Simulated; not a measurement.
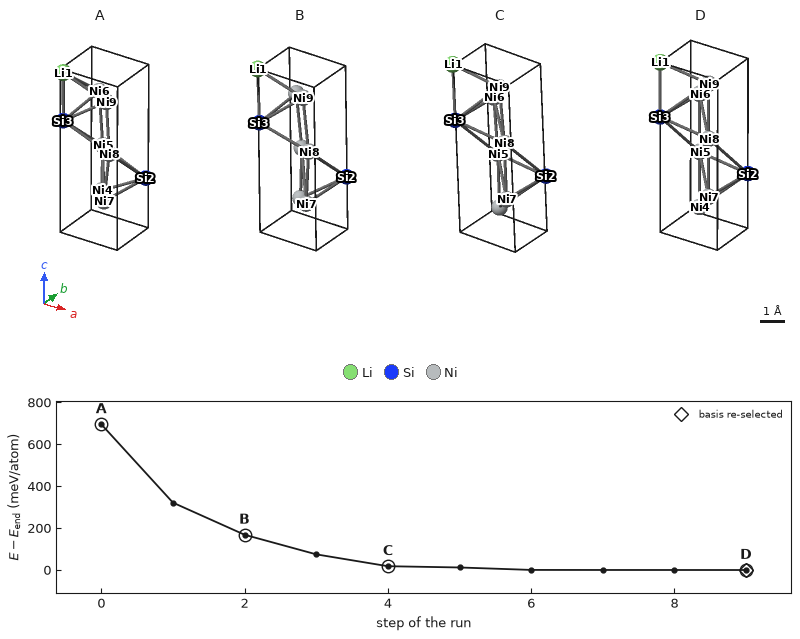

Frames of a relaxation of solid LiSi$_{2}$Ni$_{6}$ (a generated structure, set up in P1) (coarse preliminary run), marked on the history of the run. The picture is a ball-and-stick view of the cell of the calculation, seen slightly off an axis.

All numbers below come from DFT PBE, scalar-relativistic, plane waves, PAW.

The input:
```yaml
crystal:
  lattice:
    - [3.8509857192, -0.0102476876, -0.0069078294]
    - [-1.9343676174, 3.3876357422, 0.0161444631]
    - [-0.0128819339, 0.0273268279, 7.3287730251]
  atoms:
    - { symbol: Li, position: [0.0350639176, 0.0257072769, -0.0226814602] }
    - { symbol: Si, position: [-0.0211268822, -0.0429932974, 0.3078012978] }
    - { symbol: Si, position: [0.0430698194, 0.0128552184, 0.6855281772] }
    - { symbol: Ni, position: [0.3457940305, 0.7028759124, 0.1971083096] }
    - { symbol: Ni, position: [0.372268225, 0.680073134, 0.4784940463] }
    - { symbol: Ni, position: [0.3490105274, 0.6062464488, 0.8189239084] }
    - { symbol: Ni, position: [0.5867828411, 0.3296641121, 0.2089380254] }
    - { symbol: Ni, position: [0.6727693394, 0.3399591397, 0.5078624842] }
    - { symbol: Ni, position: [0.6163681818, 0.3456120551, 0.8180252112] }
basis:
  ecutwfc: 420
kpoints:
  mp_grid: { grid: [6, 6, 4] }
hamiltonian:
  xc: pbe
scf:
  occupations: { method: gaussian, width: 0.2 }
  lower_state_search: "off"
output:
  forces: true
  stress: true
  eigenvalues: true
relax:
  adjacent_minimum: "off"
  f_tol: 0.025
  max_steps: 60
  cell: { stress_tol: 0.25 }
```

Command:
```bash
dft run input.yaml --threads 4 --pin off --max-ram 8192MiB --backend cpu --events-out ev --progress --plain --runs-dir out
```

Question: What happens along the run?

Answer: After 8 accepted moves (9 points after the start) the energy has fallen by 696 meV per atom. The largest force component goes from 12 to 0.003 eV/Å. Pressure: 36.86 GPa at the start and −0.07 GPa at the end. At 1 point the geometry stayed and the basis and grid were re-selected for the new cell (energy shift of 0.1 meV per atom at most each time). Ni4 moves most relative to the cell: 0.77 Å along [0 −1 −3]. Largest moves by element: Ni 0.77 Å, Li 0.21 Å, Si 0.18 Å. The drawn cell changes as follows: a 3.851 → 3.862 Å (+0.3 %), b 3.901 → 3.863 Å (−1.0 %), c 7.329 → 7.627 Å (+4.1 %), α 89.5° → 90.0°, β 90.2° → 90.0°, γ 119.9° → 120.0°; the volume changes by +3.3 %. Near-neighbour distances that change, for instance: Ni4–Ni9 3.696 → 2.683 Å, Ni4–Ni9 (another image) 3.520 → 2.683 Å, Ni6–Ni8 3.362 → 2.643 Å, Ni6–Ni9 1.771 → 2.468 Å. The space group (tolerance 0.01 Å) goes from P1 (No. 1) to P-3m1 (No. 164). Energy changes below include the shifts from bases selected anew. From step 0 to 2: Ni4 moves most (0.31 Å), volume +2.7 %, energy −528 meV per atom. From step 2 to 4: Ni4 moves most (0.40 Å), volume −1.1 %, energy −150 meV per atom. From step 4 to 9: Ni5 moves most (0.11 Å), volume +1.6 %, energy −18.2 meV per atom.

```csv
step,"E − E(0), meV/atom","largest force component, eV/Å","pressure, GPa","volume, Å³/atom",note
0,0.00,11.9845,36.86,10.607,
1,-374.21,4.1907,14.05,10.991,
2,-527.56,1.5869,7.65,10.894,
3,-621.10,1.0203,4.75,10.810,
4,-677.72,0.5987,3.35,10.778,
5,-683.74,0.6937,1.90,10.828,
6,-695.45,0.0269,-0.07,10.945,
7,-695.70,0.0205,0.25,10.937,
8,-695.76,0.0028,-0.04,10.952,
9,-695.88,0.0030,-0.07,10.952,"same geometry, new basis"
```

Limits of the set-up: an element that often carries a moment was run without spin polarisation.

Run time: the PBE cell relaxation behind this (9 atoms in its input) needed 2.2 min of wall time on 4 threads of Intel Xeon at 2.7 GHz, with a peak memory of 0.78 GiB. The host was shared with other jobs. The program was a development build.
